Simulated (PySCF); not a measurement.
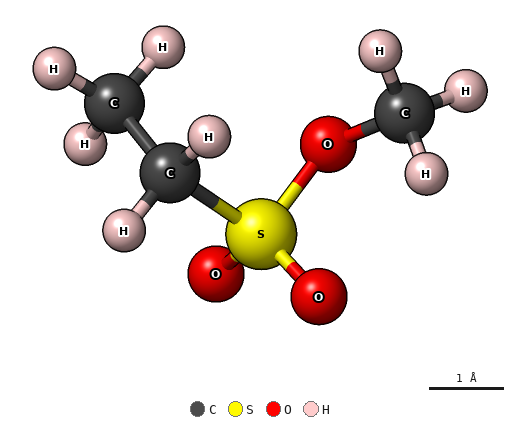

C3H8O3S, before the relaxation. The picture is a ball-and-stick view, seen face on.

The start comes from GFN2-xTB.

Method: PBE0-D3(BJ)/def2-SVP geometry optimisation, gas phase in PySCF 2.14.0, density-fitted response routines.

```xyz
15

C    -1.7735    0.7618    0.3337
C    -1.0872   -0.5808    0.3760
S     0.0950   -0.6441   -0.9941
O     0.8182   -1.8797   -0.9360
O    -0.5605   -0.2788   -2.2036
O     1.1022    0.5658   -0.6377
C     2.1705    0.2832    0.2405
H    -1.0508    1.5566    0.5006
H    -2.2108    0.9033   -0.6513
H    -2.5571    0.8295    1.0859
H    -1.7714   -1.4073    0.2101
H    -0.5162   -0.7507    1.2832
H     3.0291    0.8707   -0.0839
H     2.4068   -0.7818    0.1909
H     1.9014    0.5602    1.2639
```

### Where does the relaxation end?

Over 11 geometry steps the energy falls by 0.121 eV. The largest force component goes from 1.3 to 0.021 eV/Å. The forces were under the threshold at step 7 (counted from 0), but the run went on from there. The atom that moves furthest after the best rigid fit is H14 (0.48 Å). Largest moves by element: H 0.48 Å, O 0.17 Å, C 0.09 Å, S 0.06 Å. Among the contacts that change: C2–S3 1.811 → 1.786 Å, S3–O5 1.423 → 1.445 Å, S3–O4 1.433 → 1.452 Å, S3–O6 1.614 → 1.629 Å. Among the angles between lasting bonds that change: C1–C2–S3 107.9° → 112.6°, O4–S3–O5 119.2° → 122.0°, H11–C2–H12 109.9° → 107.4°. Among other motions, groups turn about O6–C7 by about 25°. The run took about 90 core-seconds on a shared host.

Step by step:

```
step  E − E(0), eV  largest force component, eV/Å
   0        0.0000                         1.2807
   1       -0.1055                         0.3154
   2       -0.1129                         0.0934
   3       -0.1144                         0.0274
   4       -0.1162                         0.0848
   5       -0.1175                         0.1217
   6       -0.1187                         0.0926
   7       -0.1193                         0.0191
   8       -0.1197                         0.0401
   9       -0.1201                         0.0648
  10       -0.1205                         0.0497
  11       -0.1207                         0.0215
```

The structure at the end:

```xyz
15

C    -1.8357    0.8105    0.3011
C    -1.0911   -0.5047    0.3662
S     0.0907   -0.6893   -0.9599
O     0.7802   -1.9564   -0.7928
O    -0.5454   -0.3214   -2.2043
O     1.1408    0.5142   -0.6421
C     2.2357    0.2284    0.2150
H    -1.1429    1.6587    0.3955
H    -2.3635    0.9045   -0.6577
H    -2.5710    0.8685    1.1165
H    -1.7514   -1.3771    0.2403
H    -0.5276   -0.6500    1.3003
H     2.9019    1.0980    0.1528
H     2.7663   -0.6760   -0.1134
H     1.9085    0.1001    1.2606
```

After the run, drawn alike:

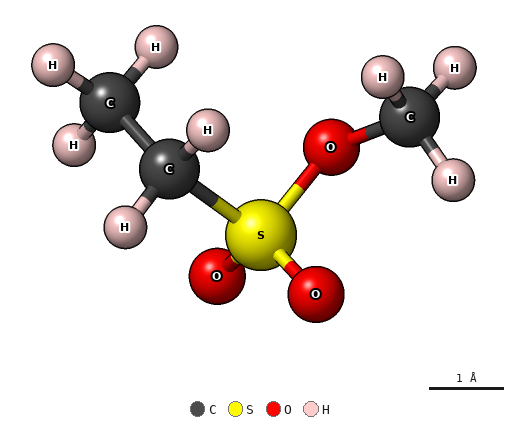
